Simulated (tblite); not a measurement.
**Frequency calculation, with input and output: C$_{3}$H$_{6}$NSi**

The run: frequency calculation of C$_{3}$H$_{6}$NSi, multiplicity 2. Method and program: GFN2-xTB harmonic vibrations, gas phase (tblite 0.8.0).

It belongs to a series of runs on one base structure; here: H removed from sp3 C.

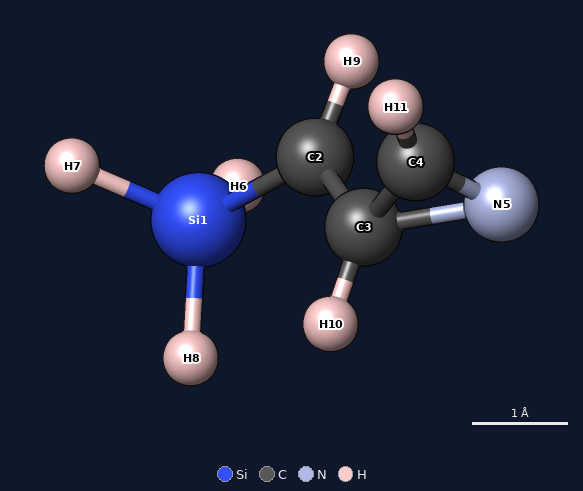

The structure (ball-and-stick view, seen at a tilt; atoms are numbered from 1 in the order of the input).

The input
```
{"job": {"kind": "ir", "xc": "GFN2-xTB", "basis": "xTB"}, "charge": 0, "multiplicity": 2}
Si    -1.906405    -0.006677     0.129499
C     -0.187912     0.305515    -0.485658
C      0.966186    -0.396071    -0.031573
C      2.314839     0.197500    -0.147787
N      2.117879    -0.670582    -1.016276
H     -2.835182    -0.047429    -1.002914
H     -2.336119     1.067738     1.037471
H     -1.930818    -1.274179     0.860559
H     -0.011921     1.054185    -1.246111
H      0.822203    -1.167906     0.716035
H      2.992672     0.940575     0.200710
```

The first line tells a small driver script what to run in tblite; the rest is the geometry in Å.

Hardware: 1 CPU thread, shared host.

Launched with:
```bash
OMP_NUM_THREADS=1 python <driver script> task.json out
```

Log
```
mode    cm-1     km/mol
  1     -31.5      1.10
  2      92.3      2.31
  3     201.9      0.13
  4     343.5      8.10
  5     356.1      8.68
  6     513.3     35.82
  7     537.5     61.79
  8     587.1     51.77
  9     652.2     29.00
 10     724.4     34.54
 11     771.6    192.57
 12     792.8    211.23
 13     805.3    260.94
 14     843.4    199.28
 15     883.9     10.38
 16    1003.8      7.02
 17    1109.5     67.02
 18    1179.6      1.50
 19    1238.1      0.75
 20    1355.7      3.96
 21    1790.9    146.46
 22    2187.2    349.65
 23    2241.8    302.05
 24    2259.3    269.43
 25    3025.9     28.76
 26    3058.4     41.96
 27    3199.9      7.24
```

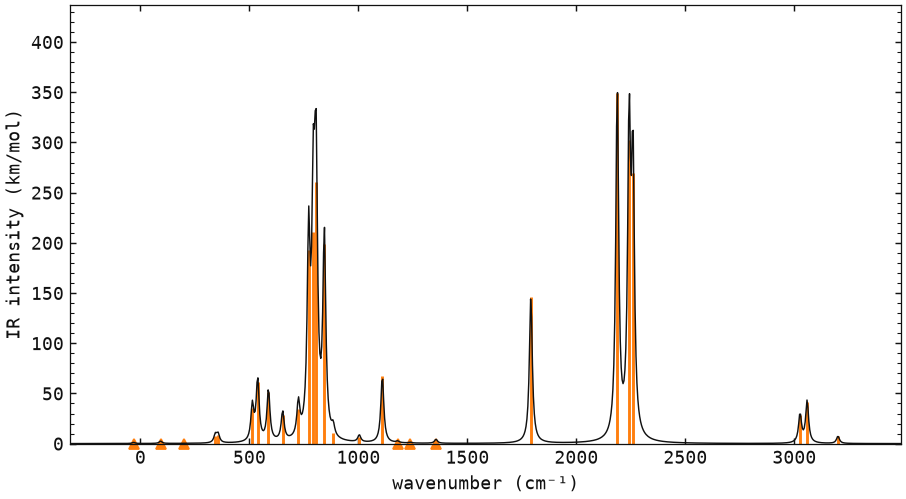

Harmonic infrared spectrum, unscaled: sticks (degenerate modes added up, dark ones marked on the axis) with a Lorentzian envelope of 16 cm⁻¹ full width, scaled to the tallest stick; imaginary modes are drawn at negative wavenumbers. 27 modes from 32i to 3200 cm⁻¹, 1 imaginary beyond 8i (32i cm⁻¹): not a clean minimum; so soft a mode can be a shallow saddle, an incomplete relaxation or noise of the force constants. The strongest line is at 2187 cm⁻¹ (350 km/mol).

Summary

- outcome: converged
- total energy: −380.2322 eV
- zero-point energy: 45.3960 kcal/mol
- peak memory: 0.18 GiB

The GFN2-xTB harmonic vibrations run behind this (11 atoms in its input) needed 0.18 s of wall time on one thread of Arm Neoverse V2. The machine was shared with other jobs.
